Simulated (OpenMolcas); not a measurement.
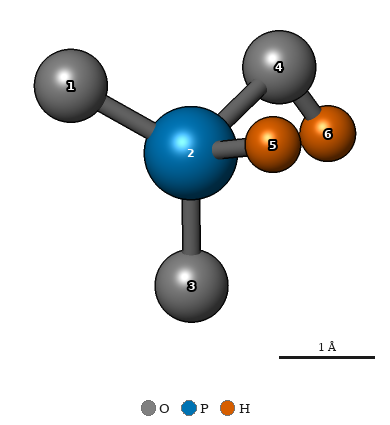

Figure 1. The input geometry (ball-and-stick view, seen at a tilt; atoms are numbered from 1 in the order of the input).

Excited-state calculation, with input and output: PH2O3 (charge −1) (part 1 of 2)

- system: PH2O3, charge −1, SMILES O=[PH]([O-])O
- method: CASPT2/6-31G** (OpenMolcas 26.06)

Some settings of this run were made unusual or wrong on purpose. The geometry comes from this level: GFN2-xTB.

### Output
```
--- Start Module: gateway ---

                                              &GATEWAY

                       available to each process: 1.9 GB of memory, 1 thread

++    Symmetry information:
      ---------------------

                    Character Table for C1

                             E
                    a        1  x, y, xy, Rz, z, xz, Ry, yz, Rx, I
--

++    Basis set information:
      ----------------------

      Basis set label: O.6-31G**.........

      Electronic valence basis set:
      ------------------
      Associated Effective Charge   8.000000 au
      Associated Actual Charge      8.000000 au
      Nuclear Model: Point charge

      Shell  nPrim  nBasis  Cartesian Spherical Contaminant
         s      10       3        X
         p       4       2        X
         d       1       1        X

      Basis set label: P.6-31G**.........

      Electronic valence basis set:
      ------------------
      Associated Effective Charge  15.000000 au
      Associated Actual Charge     15.000000 au
      Nuclear Model: Point charge

      Shell  nPrim  nBasis  Cartesian Spherical Contaminant
         s      16       4        X
         p      10       3        X
         d       1       1        X

      Basis set label: O.6-31G**.........

      Electronic valence basis set:
      ------------------
      Associated Effective Charge   8.000000 au
      Associated Actual Charge      8.000000 au
      Nuclear Model: Point charge

      Shell  nPrim  nBasis  Cartesian Spherical Contaminant
         s      10       3        X
         p       4       2        X
         d       1       1        X

      Basis set label: H.6-31G**.........

      Electronic valence basis set:
      ------------------
      Associated Effective Charge   1.000000 au
      Associated Actual Charge      1.000000 au
      Nuclear Model: Point charge

      Shell  nPrim  nBasis  Cartesian Spherical Contaminant
         s       4       2        X
         p       1       1        X
--

++    Molecular structure info:
      -------------------------

                    ************************************************
                    **** Cartesian Coordinates / bohr, angstrom ****
                    ************************************************

     Center  Label                x              y              z                     x              y              z
        1      O1               1.350890      -2.569725       1.773187              0.714860      -1.359840       0.938330
        2      P2               0.430045      -0.694852      -0.079746              0.227570      -0.367700      -0.042200
        3      O3              -1.322279      -1.421471      -2.159466             -0.699720      -0.752210      -1.142740
        4      O4              -0.912776       1.730384       1.422586             -0.483020       0.915680       0.752800
        5      H5               2.492776       0.658626      -1.089352              1.319120       0.348530      -0.576460
        6      H6              -2.038637       2.297038       0.132791             -1.078800       1.215540       0.070270

                    ***************************************
                    *    InterNuclear Distances / bohr    *
                    ***************************************

               1 O1            2 P2            3 O3            4 O4            5 H5            6 H6
    1 O1       0.000000
    2 P2       2.792215        0.000000
    3 O3       4.891837        2.814933        0.000000
    4 O4       4.872170        3.153085        4.788839        0.000000
    5 H5       4.463214        2.665720        4.475108        4.365349        0.000000
    6 H6       6.153468        3.884709        4.426614        1.803394        4.971088        0.000000

                    *******************************************
                    *    InterNuclear Distances / angstrom    *
                    *******************************************

               1 O1            2 P2            3 O3            4 O4            5 H5            6 H6
    1 O1       0.000000
    2 P2       1.477577        0.000000
    3 O3       2.588649        1.489598        0.000000
    4 O4       2.578241        1.668540        2.534144        0.000000
    5 H5       2.361831        1.410638        2.368125        2.310043        0.000000
    6 H6       3.256275        2.055700        2.342463        0.954315        2.630587        0.000000

                    **************************************
                    *    Valence Bond Angles / degree    *
                    **************************************
                          Atom centers                 Phi
                      1 O1       2 P2       3 O3       121.48
                      1 O1       2 P2       5 H5       109.70
                      3 O3       2 P2       5 H5       109.45
--

            Nuclear Potential Energy            185.89322892 au

--- Stop Module: gateway /rc=_RC_ALL_IS_WELL_ ---

--- Start Module: seward ---

                                              &SEWARD

                       available to each process: 1.9 GB of memory, 1 thread

               SEWARD will generate:
                  Multipole Moment integrals up to order  2
                  Kinetic Energy integrals
                  Nuclear Attraction integrals (point charge)
                  One-Electron Hamiltonian integrals
                  Velocity integrals
                  Orbital angular momentum around ( -0.0045  -0.6756   0.1623 )
                  Velocity quadrupole around ( -0.0045  -0.6756   0.1623 )
                  RI decomposed two-electron repulsion integrals stored Cholesky style
                   - acCD auxiliary basis
                   - CD Threshold:   1.00E-04

                   Integrals are discarded if absolute value <: 1.00E-14
                   Integral cutoff threshold is set to       <: 1.00E-16

            Nuclear Potential Energy            185.89322892 au

      Basis set specifications :
      Symmetry species         a
      Basis functions           74

--- Stop Module: seward /rc=_RC_ALL_IS_WELL_ ---

--- Start Module: rasscf ---

                                              &RASSCF

                       available to each process: 1.9 GB of memory, 1 thread

      Header of the ONEINT file:
      --------------------------

      OrdInt status: non-squared

      Cartesian coordinates in angstrom:
      -----------------------------------------------------
      No.  Label        X            Y            Z
      -----------------------------------------------------
       1   O1         0.71486000  -1.35984000   0.93833000
       2   P2         0.22757000  -0.36770000  -0.04220000
       3   O3        -0.69972000  -0.75221000  -1.14274000
       4   O4        -0.48302000   0.91568000   0.75280000
       5   H5         1.31912000   0.34853000  -0.57646000
       6   H6        -1.07880000   1.21554000   0.07027000
      -----------------------------------------------------
      Nuclear repulsion energy =  185.89322892

++    Wave function specifications:
      -----------------------------

      Number of closed shell electrons          38
      Number of electrons in active shells       4
      Max number of holes in RAS1 space          0
      Max nr of electrons in RAS3 space          0
      Number of inactive orbitals               19
      Number of active orbitals                  5
      Number of secondary orbitals              50
      Spin quantum number                      0.0
      State symmetry                             1
--

++    Orbital specifications:
      -----------------------

      Symmetry species                           1
                                                 a
      Frozen orbitals                            0
      Inactive orbitals                         19
      Active orbitals                            5
      RAS1 orbitals                              0
      RAS2 orbitals                              5
      RAS3 orbitals                              0
      Secondary orbitals                        50
      Deleted orbitals                           0
      Number of basis functions                 74
--

++    CI expansion specifications:
      ----------------------------

      Number of CSFs                            50
      Number of spin combinations               55
      Number of determinants                   100
      Number of root(s) required                 3
      Root chosen for geometry opt.              3
      CI roots used                              1     2     3
      weights                                0.333 0.333 0.333
      highest root included in the CI            3
      max. size of the explicit Hamiltonian     50
--

++    Optimization specifications:
      ----------------------------

      RASSCF algorithm: LK RI/DF
      Maximum number of macro iterations       200
      Maximum number of SX iterations          100
      Threshold for RASSCF energy            1.000E-08
      Threshold for max MO rotation          1.000E-01
      Threshold for max BLB element          1.000E-04
      Level shift parameter                  5.000E-01
      Make Quasi-Newton update
--

      The MO-coefficients are taken from the file:
      step2.RasOrb
      Title: RASSCF average (pseudo-natural) orbitals

      Total molecular charge   -1.00

      ************************************************************************************************************************
      *                                            Wave function control section                                             *
      ************************************************************************************************************************

                                         RASSCF iterations: Energy and convergence statistics
                                         ----------------------------------------------------

          iter iter root      energy       change     param      element    value   shift minimum  type update hh:mm:ss
 Nr of preliminary CI iterations:   1
        1   1    5    0  -566.38249191    0.00E+00   2.67E-05   22  32 1  4.23E-06   0.23   0.00    SX    NO    0:00:00
        2   1    4    0  -566.38249191   -4.98E-10  -7.80E-06   22  32 1  3.65E-06   0.23   0.00    SX    NO    0:00:00
        3   1    4    0  -566.38249191   -2.05E-10   4.75E-06   22  32 1  3.17E-06   0.23   0.00    SX    NO    0:00:00
        4   1    4    0  -566.38249191   -1.16E-10  -4.01E-06   22  32 1  2.68E-06   0.23   0.00    SX    NO    0:00:00
      Convergence after  4 iterations
        5   1    4    0  -566.38249191   -7.29E-11  -4.01E-06   22  32 1  2.27E-06   0.23   0.00    SX    NO    0:00:00

      ************************************************************************************************************************
                                                      Wave function printout:
                       occupation of active orbitals, and spin coupling of open shells (u,d: Spin up or down)
      ************************************************************************************************************************

      Note: transformation to natural orbitals
      has been made, which may change the order of the CSFs.

      printout of CI-coefficients larger than  0.05 for root  1
      energy=    -566.601050
      conf/sym  11111     Coeff  Weight
             1  22000  -0.96957 0.94007
             2  2ud00  -0.14670 0.02152
             3  2u0d0  -0.10164 0.01033
             7  u200d   0.10587 0.01121
            10  20020   0.06073 0.00369
            18  ud0ud  -0.05562 0.00309
            25  02002   0.06748 0.00455
            28  uu0dd  -0.05982 0.00358

      printout of CI-coefficients larger than  0.05 for root  2
      energy=    -566.276058
      conf/sym  11111     Coeff  Weight
             2  2ud00  -0.21551 0.04645
             5  u2d00  -0.96646 0.93405
            23  02u0d  -0.07527 0.00567
            30  u0d20  -0.06381 0.00407

      printout of CI-coefficients larger than  0.05 for root  3
      energy=    -566.270367
      conf/sym  11111     Coeff  Weight
             1  22000   0.13493 0.01821
             2  2ud00  -0.95485 0.91174
             5  u2d00   0.21862 0.04779
             7  u200d  -0.05504 0.00303
             9  20ud0   0.06744 0.00455
            43  0ud02   0.06589 0.00434

      Natural orbitals and occupation numbers for root  1
      sym 1:   1.978920   1.978258   0.000145   0.021619   0.021058

      Natural orbitals and occupation numbers for root  2
      sym 1:   0.951484   1.984766   1.043931   0.014778   0.005041

      Natural orbitals and occupation numbers for root  3
      sym 1:   1.980461   1.185955   0.808927   0.005556   0.019101

      ************************************************************************************************************************
      *                                                    Final results                                                     *
      ************************************************************************************************************************

++    Final optimization conditions:
      ------------------------------

      Average CI energy                            -566.38249191
      RASSCF energy for state  3                   -566.27036696
      Super-CI energy                                -0.00000000
      RASSCF energy change                           -0.00000000
      Max change in MO coefficients              -8.386E-06
      Max non-diagonal density matrix element    -4.012E-06
      Maximum BLB matrix element                  2.274E-06
      (orbital pair  22,  32 in symmetry   1)
      Norm of electronic gradient            1.040E-01
--

      Final state energy(ies):
      ------------------------

::    RASSCF root number  1 Total energy:   -566.60105046
::    RASSCF root number  2 Total energy:   -566.27605832
::    RASSCF root number  3 Total energy:   -566.27036696
      Von Neumann Entropy (Root   1) =  0.17149

      Mulliken population analysis for root number:  1
      -----------------------------------------------

++    Molecular charges:
      ------------------

      Mulliken charges per centre
      ---------------------------

                O1      P2      O3      O4      H5      H6
      Total    8.7925 13.7355  8.9145  8.7066  1.2224  0.6284

      N-E     -0.7925  1.2645 -0.9145 -0.7066 -0.2224  0.3716

      Total electronic charge=   42.000000

      Total            charge=   -1.000000
--

      Expectation values of various properties for root number:  1
      -----------------------------------------------------------

++    Molecular properties:
      ---------------------

      Charge (e):
                      =   -1.0000
      Dipole Moment (debye):
      Origin of the operator (angstrom)=   -0.0024   -0.3575    0.0859
                   X= -3.9605E-01               Y=  4.1936E+00               Z= -2.7333E-01           Total=  4.2212E+00
      Center of Charge (angstrom)
                     X=    0.08007351               Y=   -1.23059580               Z=    0.14278769
      Quadrupole Moment (debye*angstrom):
      Origin of the operator (angstrom)=   -0.0024   -0.3575    0.0859
                  XX= -3.2738E+01              XY= -5.9663E-01              XZ= -4.0660E+00              YY= -3.4841E+01
                  YZ= -1.4331E+00              ZZ= -4.0603E+01
      In traceless form (debye*angstrom)
                  XX=  4.9843E+00              XY= -8.9495E-01              XZ= -6.0989E+00              YY=  1.8295E+00
                  YZ= -2.1497E+00              ZZ= -6.8138E+00
--

      Von Neumann Entropy (Root   2) =  1.08449

      Mulliken population analysis for root number:  2
      -----------------------------------------------

++    Molecular charges:
      ------------------

      Mulliken charges per centre
      ---------------------------

                O1      P2      O3      O4      H5      H6
      Total    8.7718 13.8952  8.1581  8.5723  1.1923  1.4102

      N-E     -0.7718  1.1048 -0.1581 -0.5723 -0.1923 -0.4102

      Total electronic charge=   42.000000

      Total            charge=   -1.000000
--

      Expectation values of various properties for root number:  2
      -----------------------------------------------------------

++    Molecular properties:
      ---------------------
```

Cost: the OpenMolcas run behind this (6 atoms in its input) took 4.8 s of wall time on one thread of Arm Neoverse V2. Launch command: `pymolcas step15.input > step15.log`. The host was shared with other jobs, which can slow a run.
